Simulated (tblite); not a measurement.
Geometry relaxation of C$_{4}$H$_{11}$GeO (part 1 of 4)

System: C$_{4}$H$_{11}$GeO, multiplicity 2.
Method: GFN2-xTB geometry optimisation, gas phase (tblite 0.8.0).

It belongs to a series of runs on one base structure; here: H added to acyl C.

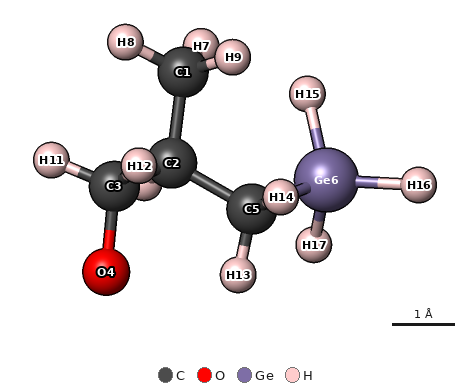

*The input geometry (ball-and-stick view, seen at a tilt; atoms are numbered from 1 in the order of the input). Sticks mark near contacts.*

Results in brief

| quantity | value |
| --- | --- |
| outcome | converged |
| total energy | −545.8941 eV |
| hardware | 1 CPU thread, shared host |
| wall time | 0.8 s |
| peak memory | 0.18 GiB |

Input file
```
{"job": {"kind": "relax", "xc": "GFN2-xTB", "basis": "xTB"}, "charge": 0, "multiplicity": 2}
C     -0.971800     1.126100     0.289100
C     -0.453100    -0.038700    -0.478600
C     -1.559200    -1.025000    -0.689400
O     -1.008500    -2.084500    -1.413900
C      0.661500    -0.767900     0.258300
Ge     2.110400     0.498400     0.524300
H     -0.409800     2.056500     0.141800
H     -2.020800     1.313100     0.006000
H     -0.923900     0.867500     1.373400
H     -0.092900     0.293100    -1.459800
H     -2.384900    -0.603200    -1.314700
H     -1.963900    -1.353400     0.273000
H      1.022700    -1.559700    -0.407300
H      0.361100    -1.211900     1.214100
H      1.615300     1.971600     0.572100
H      2.954100     0.170200     1.798100
H      3.056600     0.360000    -0.696300
```

The first line tells a small driver script what to run in tblite; the rest is the geometry in Å.

Command:
```bash
OMP_NUM_THREADS=1 python <driver script> task.json out
```

Output
```
step      E/eV     max force
  0    -545.26196    3.696
  1    -545.53490    1.325
  2    -545.61914    1.012
  3    -545.66609    0.605
  4    -545.69174    0.365
  5    -545.71051    0.352
  6    -545.72987    0.369
  7    -545.74520    0.318
  8    -545.75782    0.233
  9    -545.76593    0.190
 10    -545.77148    0.165
 11    -545.77725    0.202
 12    -545.78298    0.201
 13    -545.78800    0.166
 14    -545.79243    0.149
 15    -545.79636    0.138
 16    -545.79967    0.151
 17    -545.80227    0.125
 18    -545.80418    0.095
 19    -545.80586    0.090
 20    -545.80753    0.105
 21    -545.80895    0.100
 22    -545.81018    0.090
 23    -545.81150    0.092
 24    -545.81319    0.120
 25    -545.81520    0.153
 26    -545.81726    0.124
 27    -545.81925    0.132
 28    -545.82146    0.127
 29    -545.82397    0.118
 30    -545.82623    0.120
 31    -545.82827    0.110
 32    -545.83040    0.141
 33    -545.83260    0.134
 34    -545.83490    0.102
 35    -545.83689    0.113
 36    -545.83847    0.111
 37    -545.83989    0.100
 38    -545.84159    0.083
 39    -545.84376    0.093
 40    -545.84613    0.108
 41    -545.84829    0.101
 42    -545.84986    0.089
 43    -545.85103    0.077
 44    -545.85242    0.078
 45    -545.85411    0.103
 46    -545.85532    0.090
 47    -545.85637    0.124
 48    -545.85766    0.091
 49    -545.85954    0.095
 50    -545.86179    0.128
 51    -545.86517    0.116
 52    -545.86747    0.109
 53    -545.86931    0.098
 54    -545.87080    0.101
 55    -545.87186    0.097
 56    -545.87299    0.071
 57    -545.87398    0.060
 58    -545.87450    0.057
 59    -545.87516    0.078
 60    -545.87588    0.074
 61    -545.87651    0.044
 62    -545.87689    0.032
 63    -545.87711    0.034
 64    -545.87731    0.034
 65    -545.87754    0.032
 66    -545.87775    0.031
 67    -545.87792    0.032
 68    -545.87806    0.030
 69    -545.87823    0.026
 70    -545.87841    0.024
 71    -545.87856    0.023
 72    -545.87868    0.028
 73    -545.87881    0.032
 74    -545.87897    0.033
 75    -545.87918    0.034
 76    -545.87938    0.040
 77    -545.87956    0.038
 78    -545.87975    0.030
 79    -545.88001    0.032
 80    -545.88032    0.038
 81    -545.88060    0.042
 82    -545.88086    0.053
 83    -545.88120    0.057
 84    -545.88167    0.059
 85    -545.88222    0.053
 86    -545.88265    0.048
 87    -545.88292    0.033
 88    -545.88311    0.030
 89    -545.88329    0.037
 90    -545.88350    0.048
 91    -545.88373    0.049
 92    -545.88392    0.040
 93    -545.88405    0.023
 94    -545.88412    0.021
 95    -545.88418    0.016
 96    -545.88426    0.016
 97    -545.88436    0.027
 98    -545.88448    0.030
 99    -545.88462    0.026
100    -545.88474    0.024
101    -545.88484    0.025
102    -545.88496    0.025
103    -545.88509    0.025
104    -545.88524    0.027
105    -545.88539    0.027
106    -545.88556    0.029
107    -545.88578    0.038
108    -545.88608    0.051
109    -545.88642    0.051
110    -545.88671    0.044
111    -545.88698    0.039
112    -545.88732    0.048
113    -545.88770    0.059
114    -545.88814    0.076
115    -545.88884    0.072
116    -545.88984    0.090
117    -545.89119    0.121
118    -545.89238    0.092
119    -545.89291    0.084
120    -545.89323    0.067
121    -545.89356    0.041
122    -545.89369    0.026
123    -545.89386    0.019
124    -545.89400    0.019
125    -545.89404    0.016
126    -545.89408    0.011
127    -545.89410    0.007
```

Trajectory as extended XYZ (Å, eV, eV/Å), 48 of the 128 frames kept, from step=0 to step=127
```
17
Properties=species:S:1:pos:R:3:forces:R:3 step=0 energy=-545.26196
C    -0.9718    1.1261    0.2891   -0.8610   0.7420   1.2240
C    -0.4531   -0.0387   -0.4786    1.1360   0.5930  -0.0560
C    -1.5592   -1.0250   -0.6894   -0.1380  -3.0340  -2.1070
O    -1.0085   -2.0845   -1.4139   -1.3020   1.3970   1.0810
C     0.6615   -0.7679    0.2583    0.0980   0.0520  -0.2520
Ge    2.1104    0.4984    0.5243    1.3110   0.5830   0.1120
H    -0.4098    2.0565    0.1418   -0.1850  -0.3490  -0.1000
H    -2.0208    1.3131    0.0060    0.3800   0.1300   0.2730
H    -0.9239    0.8675    1.3734   -0.2580   0.3600  -0.6240
H    -0.0929    0.2931   -1.4598    0.0540  -0.1580   0.0000
H    -2.3849   -0.6032   -1.3147    0.3730   0.0690   0.2780
H    -1.9639   -1.3534    0.2730   -0.0930  -0.1400   0.1480
H     1.0227   -1.5597   -0.4073   -0.0900  -0.1000   0.2980
H     0.3611   -1.2119    1.2141   -0.2210   0.0860  -0.3120
H     1.6153    1.9716    0.5721    0.4940  -0.6730   0.1000
H     2.9541    0.1702    1.7981   -0.3940   0.2470  -0.6040
H     3.0566    0.3600   -0.6963   -0.3020   0.1950   0.5410
17
Properties=species:S:1:pos:R:3:forces:R:3 step=3 energy=-545.66609
C    -0.9959    1.1393    0.3172    0.0650  -0.1710  -0.1700
C    -0.4199   -0.0169   -0.4668   -0.1860  -0.2020  -0.0700
C    -1.5892   -1.1138   -0.7436    0.0230   0.1620   0.1430
O    -1.0427   -2.0804   -1.4005   -0.0790  -0.5520  -0.2340
C     0.6762   -0.7538    0.2504    0.2440   0.1990   0.0260
Ge    2.1696    0.5204    0.5278    0.0140  -0.0980  -0.0490
H    -0.4193    2.0439    0.1375   -0.0610   0.0170  -0.0220
H    -2.0178    1.3244    0.0193   -0.2230   0.1350   0.0720
H    -0.9410    0.8848    1.3661   -0.2090   0.1310   0.3050
H    -0.0888    0.2882   -1.4644   -0.0420  -0.0260   0.0620
H    -2.3744   -0.5868   -1.3076   -0.1150   0.2720  -0.1020
H    -1.9612   -1.3597    0.2749    0.0640  -0.1150  -0.0350
H     1.0207   -1.5672   -0.3921    0.0350  -0.0080   0.1280
H     0.3483   -1.2027    1.1943   -0.0760   0.2030  -0.1580
H     1.6464    1.9348    0.5791    0.3320  -0.1910   0.1060
H     2.9361    0.1846    1.7678    0.0460   0.0970  -0.0320
H     3.0458    0.3729   -0.6691    0.1700   0.1460   0.0300
17
Properties=species:S:1:pos:R:3:forces:R:3 step=5 energy=-545.71051
C    -1.0013    1.1329    0.3171   -0.0970  -0.0470   0.0350
C    -0.4213   -0.0230   -0.4668   -0.1700  -0.1890  -0.0910
C    -1.5969   -1.1292   -0.7520    0.2540   0.1310  -0.0520
O    -1.0595   -2.1116   -1.4101   -0.3090   0.0000   0.0510
C     0.6929   -0.7386    0.2485   -0.1160  -0.0430  -0.0670
Ge    2.1875    0.5200    0.5256   -0.1420  -0.2040  -0.0680
H    -0.4259    2.0407    0.1348   -0.0470  -0.0520  -0.0100
H    -2.0292    1.3355    0.0279   -0.0310   0.0160   0.0420
H    -0.9592    0.8984    1.3802   -0.1370   0.0940   0.0000
H    -0.0903    0.2854   -1.4627   -0.0860  -0.0030   0.0220
H    -2.3761   -0.5671   -1.3105    0.0800  -0.0290   0.0080
H    -1.9563   -1.3690    0.2723    0.0230  -0.1180  -0.1010
H     1.0230   -1.5695   -0.3797    0.0950   0.0440   0.0630
H     0.3402   -1.1869    1.1796    0.0150   0.1850   0.0450
H     1.6760    1.9139    0.5881    0.1770   0.1200   0.0980
H     2.9348    0.1945    1.7582    0.1890  -0.0020   0.1760
H     3.0546    0.3858   -0.6603    0.3040   0.0960  -0.1500
17
Properties=species:S:1:pos:R:3:forces:R:3 step=8 energy=-545.75782
C    -1.0192    1.1216    0.3194   -0.0760   0.0630   0.0150
C    -0.4409   -0.0421   -0.4735    0.0600   0.2180   0.0560
C    -1.5865   -1.1291   -0.7626   -0.1520  -0.1160  -0.0080
O    -1.1126   -2.1487   -1.4196   -0.1010   0.1280  -0.0400
C     0.6915   -0.7296    0.2384   -0.1400  -0.0900   0.0140
Ge    2.1997    0.4984    0.5156    0.1880   0.0800   0.0000
H    -0.4395    2.0268    0.1306    0.0000  -0.0950  -0.0050
H    -2.0461    1.3475    0.0409   -0.0200  -0.0860  -0.0670
H    -0.9954    0.9223    1.3929   -0.0100  -0.0740  -0.1240
H    -0.1046    0.2828   -1.4605   -0.1000   0.0460  -0.0680
H    -2.3660   -0.5518   -1.3120    0.0620  -0.1220   0.0210
H    -1.9480   -1.3923    0.2555   -0.0430   0.0030  -0.0240
H     1.0384   -1.5701   -0.3609    0.0260  -0.0630  -0.0510
H     0.3335   -1.1475    1.1752    0.0320   0.0290   0.2250
H     1.7311    1.9079    0.6106    0.0770   0.1230   0.0480
H     2.9559    0.2039    1.7664    0.0710  -0.0720  -0.0080
H     3.1016    0.4121   -0.6663    0.1250   0.0270   0.0160
17
Properties=species:S:1:pos:R:3:forces:R:3 step=11 energy=-545.77725
C    -1.0344    1.1214    0.3190    0.0220  -0.0430  -0.0720
C    -0.4455   -0.0343   -0.4731   -0.0170  -0.1380  -0.0380
C    -1.5959   -1.1386   -0.7643   -0.0170  -0.0050   0.0540
O    -1.1445   -2.1541   -1.4329    0.0920  -0.0100  -0.1150
C     0.6815   -0.7323    0.2386    0.1510   0.1120   0.0750
Ge    2.2220    0.4975    0.5111   -0.0140   0.0570   0.0100
H    -0.4442    2.0140    0.1282    0.0180   0.0800   0.0070
H    -2.0589    1.3428    0.0366   -0.0550  -0.0390  -0.0960
H    -1.0131    0.9223    1.3877   -0.0080  -0.1000   0.0220
H    -0.1233    0.2881   -1.4666   -0.0440   0.0320   0.0040
H    -2.3596   -0.5557   -1.3129   -0.1240   0.0520  -0.0350
H    -1.9519   -1.4027    0.2494   -0.1040  -0.0040   0.1200
H     1.0445   -1.5755   -0.3562   -0.1270   0.0410   0.0650
H     0.3358   -1.1253    1.1971    0.0640   0.0360  -0.0130
H     1.7663    1.9193    0.6265    0.0780   0.0090   0.0160
H     2.9753    0.1981    1.7689    0.0370  -0.0810  -0.0660
H     3.1389    0.4269   -0.6671    0.0480   0.0010   0.0620
17
Properties=species:S:1:pos:R:3:forces:R:3 step=14 energy=-545.79243
C    -1.0464    1.1166    0.3108    0.0030  -0.0420   0.0080
C    -0.4505   -0.0407   -0.4755   -0.0550  -0.0230   0.0020
C    -1.6094   -1.1512   -0.7617    0.0480   0.0710  -0.0210
O    -1.1613   -2.1529   -1.4565    0.0400   0.0790   0.1050
C     0.6888   -0.7195    0.2470   -0.0470   0.0850  -0.0780
Ge    2.2435    0.5064    0.5088   -0.0560  -0.0290  -0.0060
H    -0.4481    2.0106    0.1278   -0.0840  -0.0280   0.0320
H    -2.0738    1.3312    0.0180    0.1000  -0.0090  -0.0350
H    -1.0301    0.9067    1.3805   -0.0430  -0.0230  -0.0590
H    -0.1464    0.2958   -1.4716    0.0320  -0.0900   0.0480
H    -2.3690   -0.5557   -1.3146   -0.0210  -0.0080   0.1010
H    -1.9706   -1.4128    0.2575   -0.0130  -0.0440  -0.0910
H     1.0321   -1.5748   -0.3422   -0.0240   0.0480   0.0920
H     0.3488   -1.0996    1.2160    0.0740   0.0830  -0.0990
H     1.8090    1.9327    0.6431    0.0400   0.0080   0.0080
H     2.9978    0.1793    1.7600    0.0120  -0.0710  -0.0520
H     3.1786    0.4399   -0.6571   -0.0080  -0.0090   0.0450
17
Properties=species:S:1:pos:R:3:forces:R:3 step=16 energy=-545.79967
C    -1.0512    1.1102    0.3061   -0.0330   0.0260   0.0320
C    -0.4577   -0.0474   -0.4773    0.0200   0.1470   0.0290
C    -1.6121   -1.1502   -0.7603   -0.0320   0.0230   0.0080
O    -1.1640   -2.1481   -1.4613    0.0440   0.0330   0.0870
C     0.6909   -0.7053    0.2458   -0.0910  -0.0180  -0.0610
Ge    2.2485    0.5087    0.5072    0.0330   0.0070  -0.0110
H    -0.4562    2.0081    0.1302   -0.0460  -0.0540   0.0260
H    -2.0745    1.3251    0.0054    0.0300   0.0130  -0.0270
H    -1.0419    0.8965    1.3739   -0.0510  -0.0130  -0.0180
H    -0.1549    0.2925   -1.4704    0.0470  -0.0880  -0.0360
H    -2.3771   -0.5550   -1.3081    0.0020  -0.0180   0.0900
H    -1.9813   -1.4212    0.2555    0.0370  -0.0300  -0.1080
H     1.0233   -1.5703   -0.3278    0.0770  -0.0290  -0.0160
H     0.3612   -1.0802    1.2169    0.0070   0.0750   0.0230
H     1.8333    1.9394    0.6518    0.0170   0.0060   0.0110
H     3.0097    0.1639    1.7509   -0.0250  -0.0650  -0.0480
H     3.1971    0.4454   -0.6484   -0.0350  -0.0130   0.0190
17
Properties=species:S:1:pos:R:3:forces:R:3 step=19 energy=-545.80586
C    -1.0593    1.1078    0.3047   -0.0220   0.0210  -0.0110
C    -0.4614   -0.0417   -0.4775    0.0290  -0.0420  -0.0280
C    -1.6165   -1.1473   -0.7587    0.0130  -0.0100  -0.0030
O    -1.1598   -2.1411   -1.4580    0.0600  -0.0170  -0.0210
C     0.6875   -0.6953    0.2410    0.0680  -0.0270   0.0460
Ge    2.2548    0.5114    0.5045   -0.0140  -0.0020  -0.0120
H    -0.4660    2.0035    0.1356    0.0390   0.0580   0.0340
H    -2.0754    1.3221   -0.0095   -0.0780   0.0410  -0.0190
H    -1.0588    0.8855    1.3687   -0.0620  -0.0020   0.0430
H    -0.1573    0.2810   -1.4748    0.0150  -0.0040  -0.0510
H    -2.3864   -0.5548   -1.2945   -0.0450   0.0210  -0.0170
H    -1.9869   -1.4319    0.2467    0.0370  -0.0050   0.0750
H     1.0237   -1.5691   -0.3180    0.0400   0.0020  -0.0390
H     0.3715   -1.0545    1.2213   -0.0480   0.0380   0.0470
H     1.8564    1.9459    0.6609    0.0040  -0.0030   0.0150
H     3.0170    0.1420    1.7380   -0.0280  -0.0580  -0.0040
H     3.2098    0.4485   -0.6404   -0.0090  -0.0110  -0.0560
17
Properties=species:S:1:pos:R:3:forces:R:3 step=22 energy=-545.81018
C    -1.0681    1.1093    0.3026    0.0140  -0.0180  -0.0340
C    -0.4594   -0.0399   -0.4799   -0.0190  -0.0350   0.0070
C    -1.6187   -1.1476   -0.7582    0.0240  -0.0160   0.0060
O    -1.1481   -2.1361   -1.4565   -0.0090   0.0270  -0.0280
C     0.6913   -0.6916    0.2423   -0.0130   0.0390   0.0090
Ge    2.2590    0.5132    0.5007    0.0100  -0.0150  -0.0140
H    -0.4691    2.0063    0.1455   -0.0110  -0.0040   0.0460
H    -2.0840    1.3261   -0.0223    0.0430   0.0200   0.0060
H    -1.0806    0.8781    1.3679   -0.0530   0.0270  -0.0680
H    -0.1562    0.2711   -1.4841   -0.0210   0.0250   0.0530
H    -2.3976   -0.5540   -1.2854    0.0270  -0.0540  -0.0150
H    -1.9833   -1.4395    0.2488    0.0690   0.0300   0.0420
H     1.0306   -1.5677   -0.3157   -0.0200   0.0430   0.0510
H     0.3721   -1.0311    1.2302   -0.0120  -0.0180  -0.0280
H     1.8727    1.9497    0.6695    0.0010  -0.0120   0.0180
H     3.0169    0.1171    1.7276   -0.0140  -0.0350   0.0120
H     3.2154    0.4486   -0.6429   -0.0160  -0.0020  -0.0620
17
Properties=species:S:1:pos:R:3:forces:R:3 step=24 energy=-545.81319
C    -1.0728    1.1089    0.2975   -0.0030   0.0120   0.0060
C    -0.4597   -0.0430   -0.4814   -0.0220   0.1120   0.0370
C    -1.6173   -1.1490   -0.7570   -0.0010  -0.0090   0.0200
O    -1.1404   -2.1318   -1.4592   -0.0350   0.0040  -0.0090
C     0.6939   -0.6858    0.2450   -0.0920   0.0390  -0.0220
Ge    2.2623    0.5125    0.4965    0.0620   0.0070  -0.0050
H    -0.4713    2.0088    0.1571   -0.0190  -0.0640   0.0120
H    -2.0872    1.3318   -0.0303    0.0740   0.0050  -0.0370
H    -1.1015    0.8762    1.3622   -0.0230   0.0000  -0.0570
H    -0.1572    0.2671   -1.4859   -0.0160   0.0290   0.0460
H    -2.4029   -0.5581   -1.2815    0.0620  -0.0860   0.0260
H    -1.9729   -1.4417    0.2558    0.0720   0.0230  -0.0360
H     1.0341   -1.5627   -0.3099   -0.0220   0.0070   0.0610
H     0.3700   -1.0170    1.2340    0.0130  -0.0430  -0.0210
H     1.8836    1.9505    0.6772    0.0050  -0.0230   0.0150
H     3.0150    0.0968    1.7221   -0.0090  -0.0140  -0.0120
H     3.2173    0.4485   -0.6521   -0.0450   0.0020  -0.0230
```

Hardware used: one thread of Arm Neoverse V1. The machine was shared with other jobs.
